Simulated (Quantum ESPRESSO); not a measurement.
## Zn2Re: 7 runs along one coordinate

System: Zn2Re (Fm-3m, 3 atoms in the cell).
Method: Kohn-Sham DFT of a periodic cell, PBE with D3(BJ), SSSP 1.3 efficiency PBE, no spin polarisation (Quantum ESPRESSO 7.5).

The 7 runs differ only in the geometry, by an even scaling of the cell at fixed fractional positions. The structure was made by swapping elements on the sites of another compound; it need not be a known phase.

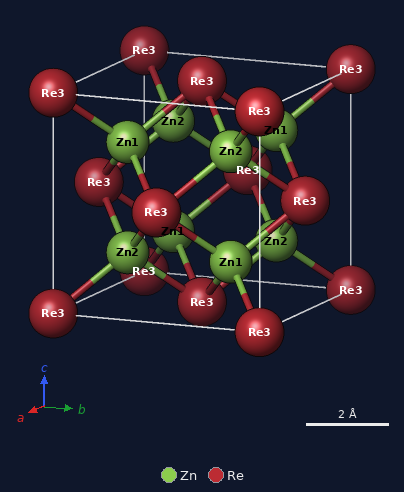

Figure 1. The structure of run 4 (ball-and-stick view of the cell 4 times as large as that of the calculation, set on its symmetry axes, seen slightly off an axis; atoms are numbered from 1 in the order of the input). An atom can appear more than once, as a periodic image.

## Input of run 4
```
&CONTROL
  calculation = 'scf'
  prefix = 'pwscf'
  outdir = './tmp'
  pseudo_dir = './pseudo'
  tprnfor = .true.
  tstress = .true.
  disk_io = 'nowf'
/
&SYSTEM
  ibrav = 0
  nat = 3
  ntyp = 2
  ecutwfc = 55
  ecutrho = 440
  nbnd = 37
  occupations = 'smearing'
  smearing = 'gaussian'
  degauss = 0.00734986
  vdw_corr = 'grimme-d3'
  dftd3_version = 4
/
&ELECTRONS
  conv_thr = 6d-10
  electron_maxstep = 120
  mixing_beta = 0.5
/
ATOMIC_SPECIES
Zn    65.3800 Zn_pbe_v1.uspp.F.UPF
Re   186.2070 Re_pbe_v1.2.uspp.F.UPF
CELL_PARAMETERS angstrom
   0.0000000000    2.7677996300    2.7677996300
   2.7677996300    0.0000000000    2.7677996300
   2.7677996300    2.7677996300    0.0000000000
ATOMIC_POSITIONS crystal
Zn     0.2500000000    0.2500000000    0.2500000000
Zn     0.7500000000    0.7500000000    0.7500000000
Re     0.0000000000    0.0000000000    0.0000000000
K_POINTS automatic
8 8 8 0 0 0
```

Command:
```bash
OMP_NUM_THREADS=1 pw.x -in pw.in > pw.out
```

Lattice vectors (Å) and fractional positions of run 4:
```
   0.000000    2.767800    2.767800
   2.767800    0.000000    2.767800
   2.767800    2.767800    0.000000
Zn  0.250000  0.250000  0.250000
Zn  0.750000  0.750000  0.750000
Re  0.000000  0.000000  0.000000
```

Run 6 differs from it as follows:
```diff
-   0.0000000000    2.7677996300    2.7677996300
-   2.7677996300    0.0000000000    2.7677996300
-   2.7677996300    2.7677996300    0.0000000000
+   0.0000000000    2.8042222230    2.8042222230
+   2.8042222230    0.0000000000    2.8042222230
+   2.8042222230    2.8042222230    0.0000000000
```

## Results, with one run withheld

```csv
run,volume per atom (Å³),"free energy per atom, from the lowest run given (meV)",pressure (GPa)
1,13.287,400.43,56.19
2,13.570,307.15,49.02
3,13.853,225.94,42.56
4,14.136,155.62,36.66
5,14.418,95.13,31.37
6,14.701,?,?
7,14.984,0.00,22.26
```

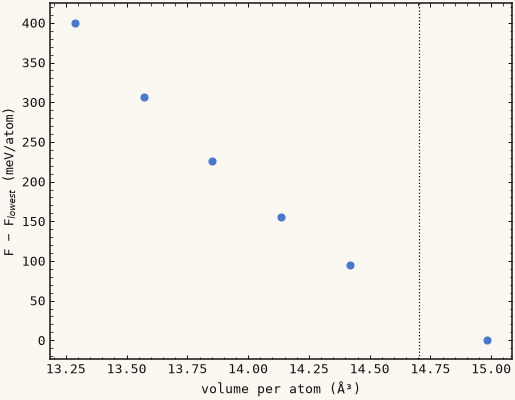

Figure 2. Free energy per atom of the runs given; the dotted line marks run 6.

What should run 6 give?

A cubic polynomial in V^(−2/3) (the Birch–Murnaghan form), fitted to the 6 runs given, misses them by at most 0.07 meV per atom. With x = V^(−2/3) − 0.17196 Å⁻², it reads F = 182.28 + 29954 x + 7.3688e+05 x² + 1.0467e+06 x³ (meV per atom). At run 6 it gives 43.53 meV per atom, and the run itself gives 43.56. The slope of the fit gives a pressure −dF/dV of 26.87 GPa there, and the run prints 26.59 GPa. The two needn't agree exactly: the fit is approximate, and the printed stress is taken on a finite basis. The fit has no minimum inside this range.

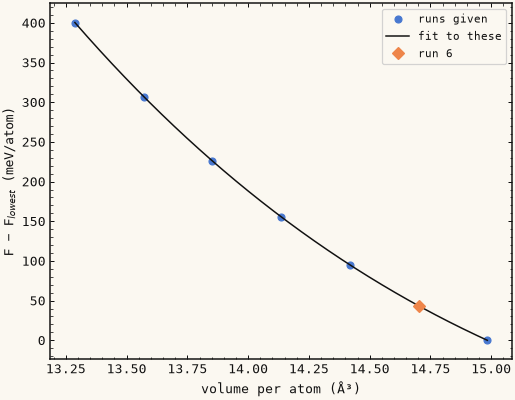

Figure 3. The fit and the withheld run.

## Some lines of the output (run 6)
```
[...]
     total energy              =   -1112.09535271 Ry
     total energy              =   -1113.17925369 Ry
     total energy              =   -1113.57059207 Ry
     total energy              =   -1113.57382325 Ry
     total energy              =   -1113.57954989 Ry
     total energy              =   -1113.57999166 Ry
     total energy              =   -1113.57999468 Ry
     total energy              =   -1113.57999488 Ry
     total energy              =   -1113.57999498 Ry
     the Fermi energy is    16.9122 ev
!    total energy              =   -1113.57999498 Ry
     The total energy is F=E-TS. E is the sum of the following terms:
     Computing stress (Cartesian axis) and pressure
          total   stress  (Ry/bohr**3)                   (kbar)     P=      265.91
```

Notes on the run: negative rho. Spin–orbit coupling is left out, which matters for Re.

Timing: 7 timed runs behind this (PBE+D3(BJ) single point; inputs of 3 atoms) needed 42 to 49 s of wall time each (median 46 s), on one thread of AMD EPYC 9R14 (Zen 4). The hosts were shared with other jobs.
